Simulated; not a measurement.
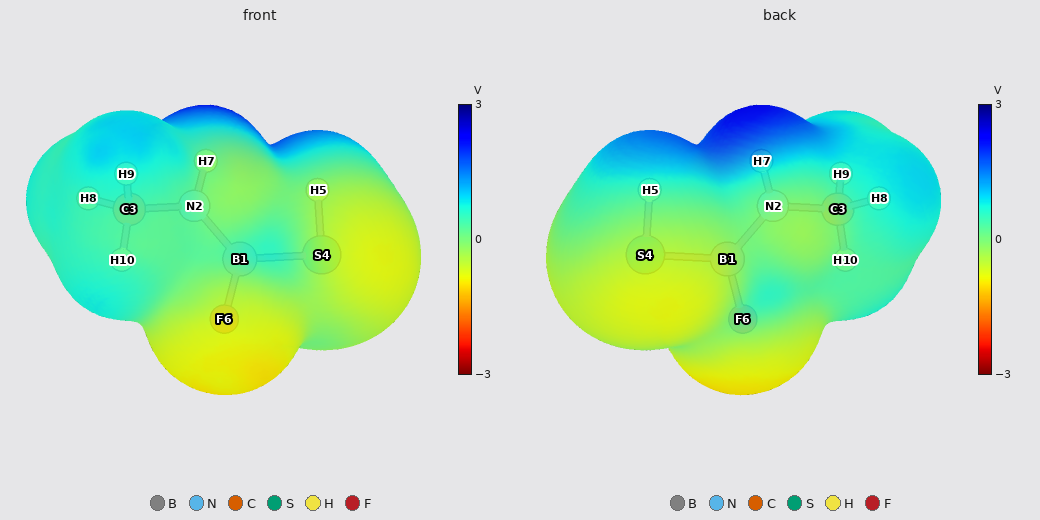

Figure. CH5BFNS. The electrostatic potential painted on the density surface at 0.002 e/bohr³, seen from the front and from behind; the colour scale runs from red (negative) to blue (positive).

The reactant side of a reaction path; geometry: PBE0-D4/def2-TZVP.

Method: RKS PBE0-D4/def2-TZVPP.

Input

```
crystal:
  periodic: [false, false, false]
  atoms:
    - {symbol: B, position_ang: [-0.666423, 0.482103, 0.771292]}
    - {symbol: N, position_ang: [0.349207, 0.013296, -0.060110]}
    - {symbol: C, position_ang: [0.165616, -0.883378, -1.179717]}
    - {symbol: S, position_ang: [-0.432622, 1.615079, 2.185541]}
    - {symbol: H, position_ang: [0.896675, 1.744967, 2.059481]}
    - {symbol: F, position_ang: [-1.930393, 0.096980, 0.552632]}
    - {symbol: H, position_ang: [1.297997, 0.301751, 0.103224]}
    - {symbol: H, position_ang: [0.723667, -1.814458, -1.043550]}
    - {symbol: H, position_ang: [0.486760, -0.423210, -2.118850]}
    - {symbol: H, position_ang: [-0.890485, -1.133031, -1.270042]}
basis:
  gaussian: {orbitals: def2-TZVPP}
hamiltonian: {xc: pbe0, dispersion: d4}
output: {orbitals: {seedname: orbitals}}
```

Launched as:

```sh
dft run in.yaml --threads 4 --pin off --events-out ev --progress --plain --max-ram 9574MiB
```

### Where is the surface potential most negative and most positive?

The most negative region (about −1.0 V, or −23 kcal/mol for a unit charge) lies over F6, the most positive (about +2.3 V, or +53 kcal/mol for a unit charge) over H7.

Time and hardware: the PBE0-D4/def2-TZVPP run behind this (10 atoms in its input) took 4.4 s of wall time on 4 threads of Intel Xeon at 2.5 GHz. The host was shared, and the program was a development build.
